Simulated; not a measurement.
# Neighbours in LuAs, shell by shell

LuAs in the cubic space group Pm3̄m, with a = 3.511 Å. This is the relaxed structure, by PBE.

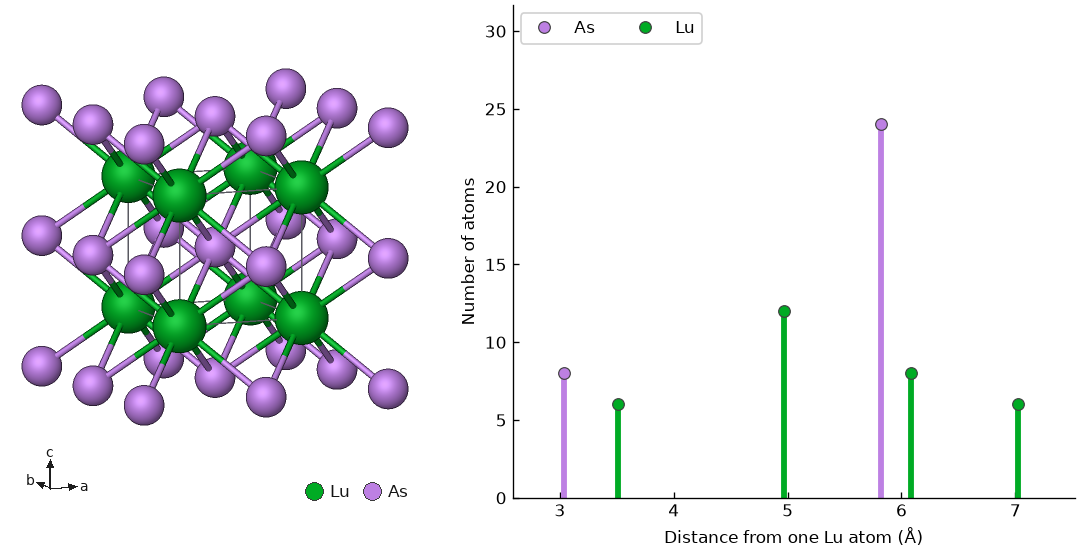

Counting outward from one Lu, the atoms come in shells: 8 As at 3.04 Å, 6 Lu at 3.51 Å, 12 Lu at 4.97 Å and 24 As at 5.82 Å. These are the distances at which a pair distribution function of the crystal peaks. The nearest other Lu atoms lie 3.51 Å away, 1.15 times as far as the first shell.

```
distance (Å)  element  atoms
       3.040       As      8
       3.511       Lu      6
       4.965       Lu     12
       5.822       As     24
       6.081       Lu      8
       7.022       Lu      6
```

The structure was constructed for the calculation and doesn't come from an experiment.

Run time: 14 s on 2 threads of Arm Neoverse V2, shared host (cell relaxation, PBE, LuAs, 2 atoms, k-mesh 12×12×12, cutoff 420 eV).
